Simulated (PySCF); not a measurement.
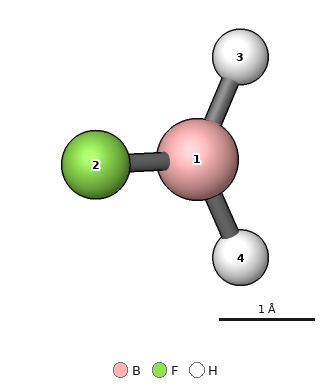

Figure 1. The input geometry (ball-and-stick view, seen at an oblique angle; atoms are numbered from 1 in the order of the input). Bond lengths as drawn: B–F 1.32 Å and B–H 1.20 Å.

**Single-point calculation, with input and output: BH₂F**

BH₂F, computed with r2SCAN/def2-TZVPP, RKS, dispersion D4 (PySCF 2.14.0).

The geometry was optimised with PBE0-D4/def2-TZVP.

## Input file (input.py)
```python
from pyscf import gto, dft

mol = gto.M(
    atom='start.xyz',
    verbose=3,
    basis='def2-tzvpp',
    max_memory=1860,
)

mf = dft.RKS(mol, xc='r2scan')
mf.conv_tol = 1e-10
mf.disp = 'd4'
mf.grids.level = 5
mf.kernel()
if not mf.converged:
    mf = mf.newton().run(mf.mo_coeff, mf.mo_occ)

e_final = mf.e_tot
print(f'total energy: {e_final:.8f} hartree')
```

## File start.xyz
```
4
BFH2
B     -0.016988     0.008654    -0.029195
F      1.070959    -0.307801     0.641473
H     -1.009448    -0.626804     0.183420
H      0.051512     0.912816    -0.811380
```

Run on 1 thread of Arm Neoverse V2, 24 GiB of memory available, shared host.

Command:
```bash
OMP_NUM_THREADS=1 python input.py
```

## Output
```
converged SCF energy = -125.914970704112
total energy: -125.91497070 hartree
```

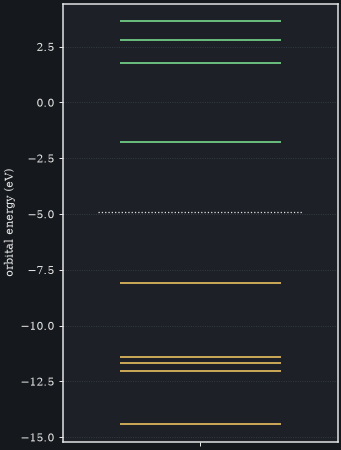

Figure 2. Orbital energies near the frontier; the dotted line parts filled from empty levels, and levels within 0.02 eV of each other stand side by side. Highest filled −8.10 eV, lowest empty −1.77 eV, 6.33 eV apart.

## Key numbers

| quantity | value |
| --- | --- |
| outcome | converged |
| total energy | −125.914971 hartree |
| dispersion energy | −0.000179 hartree |
| basis functions | 90 |
| HOMO | −8.10 eV |
| LUMO | −1.77 eV |
| dipole moment | 0.66 D |
| wall time | 13 s |
| peak memory | 0.49 GiB |
